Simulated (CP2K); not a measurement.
# Near-edge X-ray absorption of pyridazine by TDDFT

Where do the core excitations of pyridazine lie (C K edge), and which settings decide that?

Method: linear-response TDDFT with core-valence separation, all-electron GAPW, in CP2K 2026.2.

## (1) Set-up

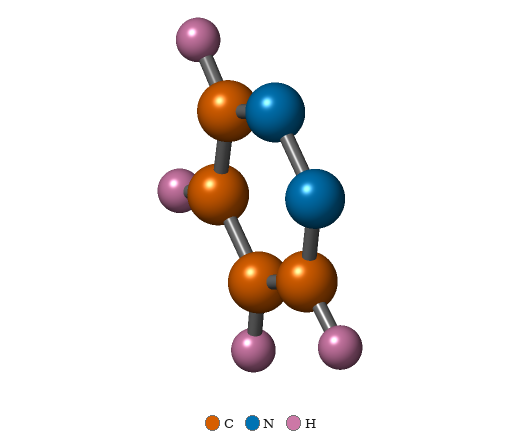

Start, viewed from a free direction; carbon orange, nitrogen blue, hydrogen pink.

Bond lengths: C1–C2 1.387 Å, C2–C3 1.382 Å, C3–N4 1.349 Å, N4–N5 1.361 Å, C1–C6 1.381 Å, N5–C6 1.349 Å, C1–H7 1.084 Å, C2–H8 1.084 Å, C3–H9 1.084 Å, C6–H10 1.084 Å. Angles: C1–C2–C3 118.0°, C1–C2–H8 121.2°, C3–C2–H8 120.8°, C2–C1–C6 118.0°, C2–C1–H7 121.2°, C6–C1–H7 120.8°, C2–C3–N4 122.6°, C2–C3–H9 122.0°, N4–C3–H9 115.4°, C3–N4–N5 119.4°, N4–N5–C6 119.4°, C1–C6–N5 122.6°, C1–C6–H10 122.0°, N5–C6–H10 115.4°.

## (2) Relaxing the start structure

The start structure is a rough guess, built from the bonding pattern.

File run.inp:

```
&GLOBAL
  PROJECT mol
  RUN_TYPE GEO_OPT
  PRINT_LEVEL LOW
  PREFERRED_DIAG_LIBRARY SCALAPACK
&END GLOBAL
&MOTION
  &GEO_OPT
    OPTIMIZER BFGS
    MAX_ITER 60
    MAX_FORCE 6.0E-4
    MAX_DR 6.0E-3
    RMS_DR 3.0E-3
  &END GEO_OPT
&END MOTION
&FORCE_EVAL
  &DFT
    BASIS_SET_FILE_NAME BASIS_MOLOPT_UZH
    POTENTIAL_FILE_NAME POTENTIAL_UZH
    CHARGE 0
    &MGRID
      CUTOFF 320
      REL_CUTOFF 40
    &END MGRID
    &SCF
      EPS_SCF 1.0E-6
      MAX_SCF 60
    &END SCF
    &XC
      &XC_FUNCTIONAL PBE
      &END XC_FUNCTIONAL
    &END XC
  &END DFT
  &SUBSYS
    &CELL
      ABC 12 12 12
      PERIODIC XYZ
    &END CELL
    &TOPOLOGY
      &CENTER_COORDINATES
      &END CENTER_COORDINATES
    &END TOPOLOGY
    &COORD
      C     0.675100    0.809700    0.063600
      C    -0.711400    0.779200    0.046700
      C    -1.332100   -0.451600   -0.045700
      N    -0.643900   -1.609300   -0.119000
      N     0.716900   -1.579300   -0.102400
      C     1.351400   -0.392500   -0.012900
      H     1.215600    1.746300    0.134600
      H    -1.294200    1.691000    0.104000
      H    -2.411200   -0.550200   -0.064100
      H     2.433900   -0.443400   -0.004900
    &END COORD
    &KIND C
      BASIS_SET TZV2P-MOLOPT-PBE-GTH-q4
      POTENTIAL GTH-PBE-q4
    &END KIND
    &KIND N
      BASIS_SET TZV2P-MOLOPT-PBE-GTH-q5
      POTENTIAL GTH-PBE-q5
    &END KIND
    &KIND H
      BASIS_SET TZV2P-MOLOPT-PBE-GTH-q1
      POTENTIAL GTH-PBE-q1
    &END KIND
  &END SUBSYS
&END FORCE_EVAL
```

Launch:

```bash
OMP_NUM_THREADS=4 cp2k.psmp -i run.inp -o run.out
```

Numbers of over 12 decimals in the logs are rounded to 6 here.

The program printed:

```text
 [... set-up and first SCF ...]
    16 DIIS/Diag.  0.30E-06    0.8     0.00000052       -44.9625608492 -6.01E-12
  *** SCF run converged in    16 steps ***
  Electronic density on regular grids:        -29.9999999999        0.0000000001
  Core density on regular grids:               29.9999999980       -0.0000000020
  Total charge density on r-space grids:       -0.0000000019
  Total charge density g-space grids:          -0.0000000019
  Overlap energy of the core charge distribution:               2.52588e-06
[...]
Total charge density on r-space grids:       -0.0000000018
  Total charge density g-space grids:          -0.0000000018
  Overlap energy of the core charge distribution:               2.08289e-06
  Self energy of the core charge distribution:               -108.647102
  Core Hamiltonian energy:                                     33.043616
  Hartree energy:                                              43.995095
  Exchange-correlation energy:                                -13.355595
  Total energy:                                               -44.963984
 ENERGY| Total FORCE_EVAL ( QS ) energy [hartree]            -44.963984
```

Elapsed: 2 min, on 4 threads of Arm Neoverse V1, shared host; peak memory 1.1 GiB; 5 min of CPU time.

The optimisation converged. Bond lengths (Å): C1–C2 1.387, C1–C6 1.399, C2–C3 1.398, C3–N4 1.344, N4–N5 1.341, N5–C6 1.344, C–H 1.090 to 1.092.

## (3) C K edge, PBEh(45%), aug-cc-pVDZ

One atom of each bonding pattern is excited: C1 (bonded to 2 C and H), counted 2 times and C3 (bonded to C, N and H), counted 2 times.

File run.inp:

```
&GLOBAL
  PROJECT mol
  RUN_TYPE ENERGY
  PRINT_LEVEL LOW
  PREFERRED_DIAG_LIBRARY SCALAPACK
&END GLOBAL
&FORCE_EVAL
  &DFT
    BASIS_SET_FILE_NAME EMSL_BASIS_SETS
    POTENTIAL_FILE_NAME POTENTIAL
    AUTO_BASIS RI_XAS MEDIUM
    CHARGE 0
    &MGRID
      CUTOFF 300
      REL_CUTOFF 50
      NGRIDS 5
    &END MGRID
    &QS
      METHOD GAPW
    &END QS
    &POISSON
      PERIODIC NONE
      PSOLVER WAVELET
    &END POISSON
    &SCF
      SCF_GUESS ATOMIC
      EPS_SCF 1.0E-07
      MAX_SCF 60
    &END SCF
    &XC
      &XC_FUNCTIONAL
        &HYB_GGA_XC_PBEH
          _BETA 0.45
        &END HYB_GGA_XC_PBEH
      &END XC_FUNCTIONAL
      &HF
        FRACTION 0.45
        &MEMORY
          MAX_MEMORY 6000
        &END MEMORY
      &END HF
    &END XC
    &XAS_TDP
      &DONOR_STATES
        DEFINE_EXCITED BY_INDEX
        ATOM_LIST 1 3
        STATE_TYPES 1s 1s
        N_SEARCH 6
        LOCALIZE
      &END DONOR_STATES
      TAMM_DANCOFF T
      N_EXCITED 30
      GRID C 150 200
      &KERNEL
        RI_REGION 3
        &XC_FUNCTIONAL
          &HYB_GGA_XC_PBEH
            _BETA 0.45
          &END HYB_GGA_XC_PBEH
        &END XC_FUNCTIONAL
        &EXACT_EXCHANGE
          FRACTION 0.45
        &END EXACT_EXCHANGE
      &END KERNEL
    &END XAS_TDP
    &LOCALIZE
    &END LOCALIZE
  &END DFT
  &SUBSYS
    &CELL
      ABC 13 13 13
      PERIODIC NONE
    &END CELL
    &TOPOLOGY
      &CENTER_COORDINATES
      &END CENTER_COORDINATES
    &END TOPOLOGY
    &COORD
      C     0.682717    0.820683    0.067119
      C    -0.704443    0.805784    0.054158
      C    -1.321080   -0.445455   -0.043543
      N    -0.649005   -1.606268   -0.125776
      N     0.692075   -1.593549   -0.117769
      C     1.331329   -0.415384   -0.021487
      H     1.251171    1.747186    0.143881
      H    -1.295054    1.719585    0.116913
      H    -2.408248   -0.545436   -0.057112
      H     2.420538   -0.487146   -0.016385
    &END COORD
    &KIND C
      BASIS_SET aug-cc-pVDZ
      POTENTIAL ALL
    &END KIND
    &KIND N
      BASIS_SET aug-cc-pVDZ
      POTENTIAL ALL
    &END KIND
    &KIND H
      BASIS_SET aug-cc-pVDZ
      POTENTIAL ALL
    &END KIND
  &END SUBSYS
&END FORCE_EVAL
```

The program printed:

```text
[banner, memory and clock lines left out]
 [... set-up lines ...]
 [... banner ...]
 TOTAL NUMBERS AND MAXIMUM NUMBERS
  Total number of            - Atomic kinds:                                   3
                             - Atoms:                                         10
                             - Shell sets:                                    68
                             - Shells:                                        74
                             - Primitive Cartesian functions:                130
                             - Cartesian basis functions:                    186
                             - Spherical basis functions:                    174
  Maximum angular momentum of the orbital basis functions:                     2
 SCF PARAMETERS         Density guess:                                    ATOMIC
                        max_scf:                                              60
                        max_scf_history:                                       0
                        max_diis:                                              4
                        eps_scf:                                        1.00E-07
                        eps_scf_history:                                0.00E+00
                        eps_diis:                                       1.00E-01
                        eps_eigval:                                     1.00E-05
                        level_shift [a.u.]:                             0.000000
                        Mixing method:                           DIRECT_P_MIXING
                        No outer SCF
 Extrapolation method: initial_guess
 Number of electrons:                                                         42
 Number of occupied orbitals:                                                 21
 Number of molecular orbitals:                                                21
 Number of orbital functions:                                                174
 Number of independent orbital functions:                                    174
 SCF WAVEFUNCTION OPTIMIZATION
  Step     Update method      Time    Convergence         Total energy    Change
     1 P_Mix/Diag. 0.40E+00    8.0     2.16166008      -265.8130905409 -2.66E+02
     2 P_Mix/Diag. 0.40E+00    1.9     1.19588227      -264.8841662880  9.29E-01
     3 P_Mix/Diag. 0.40E+00    1.9     0.67345619      -264.4603377622  4.24E-01
     4 P_Mix/Diag. 0.40E+00    1.9     0.38037527      -264.2566456332  2.04E-01
     5 P_Mix/Diag. 0.40E+00    2.0     0.21491585      -264.1532903718  1.03E-01
     6 P_Mix/Diag. 0.40E+00    2.0     0.12104936      -264.0982912393  5.50E-02
     7 P_Mix/Diag. 0.40E+00    1.9     0.06769762      -264.0679057983  3.04E-02
     8 DIIS/Diag.  0.16E-02    1.9     0.05670317      -264.0506528953  1.73E-02
     9 DIIS/Diag.  0.19E-03    1.9     0.00012026      -264.0262620915  2.44E-02
    10 DIIS/Diag.  0.13E-03    1.9     0.00041287      -264.0262621441 -5.26E-08
    11 DIIS/Diag.  0.84E-04    1.9     0.00014750      -264.0262622296 -8.55E-08
    12 DIIS/Diag.  0.15E-04    1.9     0.00004618      -264.0262622398 -1.02E-08
    13 DIIS/Diag.  0.78E-05    2.0     0.00000892      -264.0262622403 -5.16E-10
    14 DIIS/Diag.  0.47E-05    2.0     0.00000229      -264.0262622404 -8.41E-11
    15 DIIS/Diag.  0.90E-06    2.2     0.00000120      -264.0262622404 -2.58E-11
    16 DIIS/Diag.  0.20E-06    2.1     0.00000039      -264.0262622404 -3.58E-12
    17 DIIS/Diag.  0.74E-07    2.1     0.00000013      -264.0262622404  1.14E-13
    18 DIIS/Diag.  0.59E-07    2.0     0.00000005      -264.0262622404  1.71E-13
  *** SCF run converged in    18 steps ***
  Electronic density on regular grids:        -30.8130283709       11.1869716291
  Core density on regular grids:               42.0000000000       -0.0000000000
  Hard and soft densities (Lebedev):         -218.4432020665     -207.2562301391
  Total Rho_soft + Rho1_hard - Rho1_soft      -42.0000002983
  Total charge density (r-space):              -0.0000002983
  Total Rho_soft + Rho0_soft (g-space):        -0.0000003556
  Overlap energy of the core charge distribution:               7.91865e-06
  Self energy of the core charge distribution:               -217.692036
  Core Hamiltonian energy:                                    -42.483674
  Hartree energy:                                              83.065238
  Exchange-correlation energy:                                 -8.194783
  Hartree-Fock Exchange energy:                               -15.868651
  GAPW| Exc from hard and soft atomic rho1:                   -12.559657
  GAPW| local Eh = 1 center integrals:                        -50.292706
  Total energy:                                              -264.026262
  !===========================================================================!
  !                              XAS TDP                                      !
  !    Starting TDDFPT driven X-rays absorption spectroscopy calculations     !
  !===========================================================================!
  # Create and initialize the XAS_TDP environment
 LOCALIZE| The spread relative to a set of orbitals is computed
 LOCALIZE| Orbitals to be localized: Those with index between          1 and        6
 LOCALIZE| Spread defined by the Berry phase operator
 LOCALIZE| Optimal unitary transformation generated by Jacobi algorithm
  XAS_TDP| Reference calculation: Restricted Closed-Shell Kohn-Sham
  XAS_TDP| Tamm-Dancoff Approximation (TDA): On
  XAS_TDP| Transition Dipole Representation: VELOCITY
  XAS_TDP| EPS_PGF_XAS: 1.0E-05 (= EPS_PGF_ORB)
  XAS_TDP| EPS_FILTER: 1.0E-10
  XAS_TDP| Radial Grid(s) Info: Kind,  na,  nr
                                   C, 150, 200
  XAS_TDP| RI Region's Radius:  3.00 Ang
  XAS_TDP| XC Kernel Functional(s) used for the kernel:
 [... set-up lines ...]
  XAS_TDP| Exact Exchange Kernel: Yes
  EXACT_EXCHANGE| Scale: 0.450
  EXACT_EXCHANGE| Potential : Coulomb
  EXACT_EXCHANGE| EPS_SCREENING: 1.0E-08
  XAS_TDP| Overlap matrix occupation:  1.00
  # Localizing core orbitals for better identification
    Spread Functional     sum_in -w_i ln(|z_in|^2)    sum_in w_i(1-|z_in|^2)
                          sum_in w_i(1-|z_in|^2)/n
    Initial Spread (Berry) :                 6.5578178588        6.3040552724
                                             1.0506758787
    Localization by iterative Jacobi rotation
    Localization  for spin   1 converged in      3 iterations
    Spread Functional     sum_in -w_i ln(|z_in|^2)    sum_in w_i(1-|z_in|^2)
                          sum_in w_i(1-|z_in|^2)/n
    Total Spread (Berry) :                   0.5354774256        0.5349456889
                                             0.0891576148
  # Diagonalize localized MOs wrt the KS matrix in the subspace of each excited
    atom for better donor state identification.
  # Assign the relevant subset of the    6  lowest energy MOs to excited atoms
                    Associated    Associated        Distance to   MO spread (Ang^2)
  Spin  MO index    atom index     atom kind    MO center (Ang)   -w_i ln(|z_ij|^2)
     1         3             3             C          5.076E-05           2.757E-02
     1         6             1             C          1.174E-05           2.757E-02
  # Integrating the xc kernel on the atomic grids ...
      Excited atom, natoms in RI_REGION:
                 1                    9
                 3                    8
  # Computing the RI 3-center Coulomb integrals ...
  # Computing the RI 3-center Exchange integrals for batch    1(/   1) of 2 atoms of kind: C
  # Start of calculations for donor state of type 1s for atom   1 of kind C
    The following localized MO(s) have been associated with the donor state(s)
    based on the overlap with the components of a minimal STO basis:
                                             Spin   MO index     overlap(sum)
                                                1          6          0.98220
    The next best overlap for spin 1 is 0.00000 for MO with index    1
    Mulliken population analysis retricted to the associated MO(s) yields:
                                                  Spin  MO index     charge
                                                     1         6      0.981
    Calculations done:
    First singlet XAS excitation energy (eV):                281.127329
  # Start of calculations for donor state of type 1s for atom   3 of kind C
    The following localized MO(s) have been associated with the donor state(s)
    based on the overlap with the components of a minimal STO basis:
                                             Spin   MO index     overlap(sum)
                                                1          3          0.98691
    The next best overlap for spin 1 is 0.00000 for MO with index    1
    Mulliken population analysis retricted to the associated MO(s) yields:
                                                  Spin  MO index     charge
                                                     1         3      0.986
    Calculations done:
    First singlet XAS excitation energy (eV):                281.679691
  !===========================================================================!
  !     End of TDDFPT driven X-rays absorption spectroscopy calculations      !
  !===========================================================================!
 ENERGY| Total FORCE_EVAL ( QS ) energy [hartree]           -264.026262
```

It took 50 s on 4 threads; peak memory 2 GiB; 2.3 min of CPU time.

174 basis functions. The leading line of an atom is its first one with 35 % of the strongest within 2.5 eV of its lowest line over the strength cut. The first lines with a strength over 0.0015, states within 0.01 eV together:

```
                              atom  energy (eV)  states  strength, one atom
 C1 (bonded to 2 C and H), 2 alike       281.13       1              0.0521
                                         284.73       1              0.0124
                                         286.25       1              0.0026
                                         286.55       1              0.0050
                                         286.68       1              0.0031
                                         287.38       1              0.0017
                                         287.61       1              0.0058
C3 (bonded to C, N and H), 2 alike       281.68       1              0.0550
                                         285.29       1              0.0116
                                         286.26       1              0.0034
                                         286.99       1              0.0042
                                         287.05       1              0.0032
                                         287.75       1              0.0022
                                         288.10       1              0.0043
```

On this uncorrected scale the thresholds (GW2X ionisation energy less its shift, from the run below) lie at C1 287.1 and C3 287.4 eV; lines above them are discretised continuum.

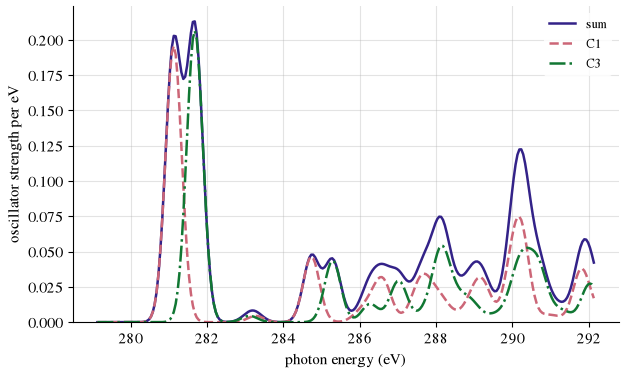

The C K spectrum of all atoms, Gaussian full width 0.5 eV.

## (4) GW2X correction, C K edge

Changed: GW2X switched on. The orbitals of the earlier run with this functional and basis are copied in, so most of the SCF is skipped.

run.inp: that of step 3 with these lines changed.

```diff
@@ -25,3 +25,3 @@
     &SCF
-      SCF_GUESS ATOMIC
+      SCF_GUESS RESTART
       EPS_SCF 1.0E-07
@@ -64,2 +64,4 @@
       &END KERNEL
+      &GW2X
+      &END GW2X
     &END XAS_TDP
```

The program printed:

```text
 [... SCF ...]
 Total energy:                                              -264.026262
 [...]
  # Start of calculations for donor state of type 1s for atom   1 of kind C
    The following localized MO(s) have been associated with the donor state(s)
    based on the overlap with the components of a minimal STO basis:
                                             Spin   MO index     overlap(sum)
                                                1          6          0.98220
    The next best overlap for spin 1 is 0.00000 for MO with index    1
    Mulliken population analysis retricted to the associated MO(s) yields:
                                                  Spin  MO index     charge
                                                     1         6      0.981
    - GW2X correction for donor MO with spin  1 and MO index    6:
                             iteration                convergence (eV)
                                     1                       11.136309
                                     2                        2.080965
                                     3                        0.028240
                                     4                        0.000005
      Final GW2X shift for this donor MO (eV):   5.861201
    Calculations done:
    First singlet XAS excitation energy (eV):                286.988529
    Ionization potentials for XPS (GW2X):                    292.963888
  # Start of calculations for donor state of type 1s for atom   3 of kind C
    The following localized MO(s) have been associated with the donor state(s)
    based on the overlap with the components of a minimal STO basis:
                                             Spin   MO index     overlap(sum)
                                                1          3          0.98691
    The next best overlap for spin 1 is 0.00000 for MO with index    1
    Mulliken population analysis retricted to the associated MO(s) yields:
                                                  Spin  MO index     charge
                                                     1         3      0.986
    - GW2X correction for donor MO with spin  1 and MO index    3:
                             iteration                convergence (eV)
                                     1                       11.202617
                                     2                        2.032774
                                     3                        0.026349
                                     4                        0.000004
      Final GW2X shift for this donor MO (eV):   5.842597
    Calculations done:
    First singlet XAS excitation energy (eV):                287.522288
    Ionization potentials for XPS (GW2X):                    293.232609
  !===========================================================================!
  !     End of TDDFPT driven X-rays absorption spectroscopy calculations      !
  !===========================================================================!
 ENERGY| Total FORCE_EVAL ( QS ) energy [hartree]           -262.666840
```

Run time: 18 s. Hardware: 4 threads; peak memory 2 GiB; 51 s of CPU time.

The closing ENERGY line (-262.667 Ha) differs from the SCF total energy (-264.026 Ha); it is printed after the GW2X step and isn't used here.

Against PBEh(45%) in aug-cc-pVDZ, the leading lines move by +5.86 eV (C1, to 286.99) and +5.84 eV (C3, to 287.52).

```
atom  GW2X shift (eV)  core ionisation energy (eV)  leading line (eV)  term value (eV)
  C1             5.86                       292.96             286.99             5.97
  C3             5.84                       293.23             287.52             5.71
```

(Continued in part 2 of 2.)

[Banner, clock and machine lines of the logs are left out without a mark of their own.]

[Logs are printed without paths, hosts, clocks, repeated set-up lines and the standing remarks that a program may print on its own settings, such as how far it seeks lower states.]

[Hosts, paths, dates, database ids (printed as entryN), source tags and the programs' standing remarks are cut or masked in the printed files.]
